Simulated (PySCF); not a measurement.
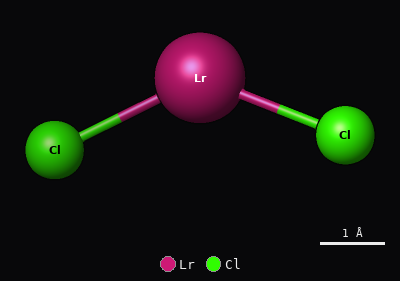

LrCl$_{2}$ (charge +1), before the relaxation. A ball-and-stick model, seen at a tilt.

These are results of RKS PBE0, Lr Stuttgart RSC 1997 with ECP60, Cl def2-SVP; non-relativistic Hamiltonian with scalar-relativistic core potentials; density fitting (PySCF 2.14.0), not measurements.

Input file:
```
mol = gto.M(atom='''
Lr     0.00000     0.00000    -0.22196
Cl     2.35480    -0.00000     0.83184
Cl    -2.35480     0.00000     0.83184''',
    basis={'Lr': 'Stuttgart RSC 1997', 'Cl': 'def2-SVP'},
    ecp={'Lr': 'Stuttgart RSC 1997'},
    charge=1, spin=0)
mf = dft.RKS(mol, xc='PBE0')
mf.grids.atom_grid = (50, 194)  # f atoms: at least (60, 302), unpruned
mf = mf.density_fit()  # Lr AutoAux, Cl def2-universal-JKFIT
mf.conv_tol = 1e-08; mf.max_cycle = 55
mf.kernel(dm0)
# quasi-Newton relaxation in Cartesian coordinates to a largest gradient under 0.00045 Eh/bohr, steps kept in the point group
```

Launched with:
```bash
OMP_NUM_THREADS=2 python run.py
```

> What does the optimiser find from here?

The largest moves after the best rigid fit, 0.47 Å, are those of Cl2 and Cl3. By element the largest moves are Cl 0.47 Å, Lr 0.21 Å. Near-neighbour distances that change, for instance: Lr1–Cl2 2.580 → 2.340 Å. Among the angles between lasting bonds that change: Cl2–Lr1–Cl3 131.8° → 108.0°. After 6 geometry steps the energy has fallen by 18.8 kcal/mol. The largest force component goes from 2.4 to 0.00098 eV/Å.

History of the run:

```csv
step,"E − E(0), kcal/mol","largest force component, eV/Å"
0,0.00,2.3842
1,-13.08,1.0107
2,-16.64,0.7753
3,-18.57,0.1842
4,-18.75,0.2437
5,-18.80,0.0086
6,-18.80,0.0010
```

The structure at the end:

```xyz
3

Lr    0.0000    0.0000   -0.4363
Cl    1.8927    0.0000    0.9390
Cl   -1.8927    0.0000    0.9390
```

After the run, drawn alike:

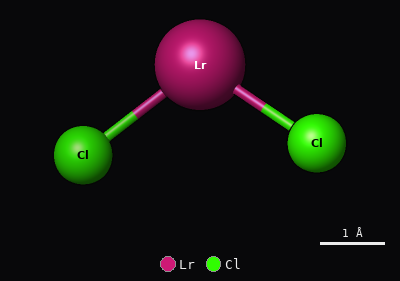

Time and hardware: the PySCF run behind this (3 atoms in its input) took 79 s (wall time) on 2 threads of Intel Xeon Platinum 8259CL (Skylake/Cascade Lake). The host was shared with other jobs, which can slow a run.
